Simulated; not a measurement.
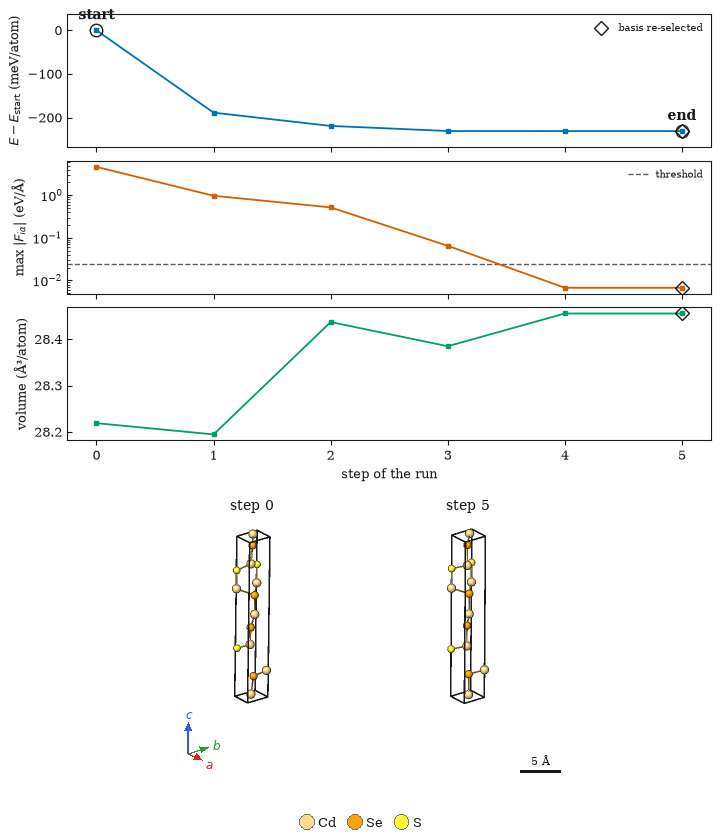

First and last geometry of a relaxation of a crystal of Cd3Se2S (a generated structure, set up in P1) (coarse preliminary run), with the history of the run. A ball-and-stick model of the cell of the calculation, seen slightly off an axis.

Level of theory: DFT PBE, scalar-relativistic, plane waves, PAW. Set-up: plane-wave cutoff 420 eV; k-point mesh 6 × 6 × 1; occupations gaussian; smearing width 0.1 eV; no spin polarisation; cell and atoms relaxed; force threshold 0.025 eV/Å; at most 60 steps.

Question: Read the history and describe the run.

Answer: It converged. The largest move relative to the cell is that of a Cd atom, 0.32 Å along [2 2 −1]. Largest moves by element: Cd 0.32 Å, S 0.27 Å, Se 0.27 Å. The volume changes by +0.8 %, with a 4.268 → 4.317 Å (+1.1 %), b 4.403 → 4.315 Å (−2.0 %), c 21.099 → 21.165 Å (+0.3 %), α 91.0° → 90.0°, β 88.1° → 90.0°, γ 121.3° → 120.0°. Near-neighbour distances that change, for instance: Cd–Se 2.272 → 2.682 Å, Cd–Se 2.298 → 2.665 Å, Cd–S 2.285 → 2.608 Å, Cd–Se 2.341 → 2.663 Å. Bond angles that change, for instance: Cd–Se–Cd 127.1° → 110.8°, Se–Cd–S 121.6° → 107.0°, Se–Cd–S 124.6° → 110.8°. The space group, which depends on the tolerance, stays P1 (No. 1). After 4 accepted moves (5 points after the start) the energy has fallen by 231 meV per atom. The largest force component goes from 4.7 to 0.0067 eV/Å. Pressure: 3.93 GPa at the start and 0.00 GPa at the end. The SCF was repeated once at an unchanged geometry on a basis and grid sized afresh for the cell, which shifted the energy by less than 0.05 meV per atom at most. Cost: 2.6 min on 4 threads of Arm Neoverse V1 (shared host), peak memory 1.4 GiB.
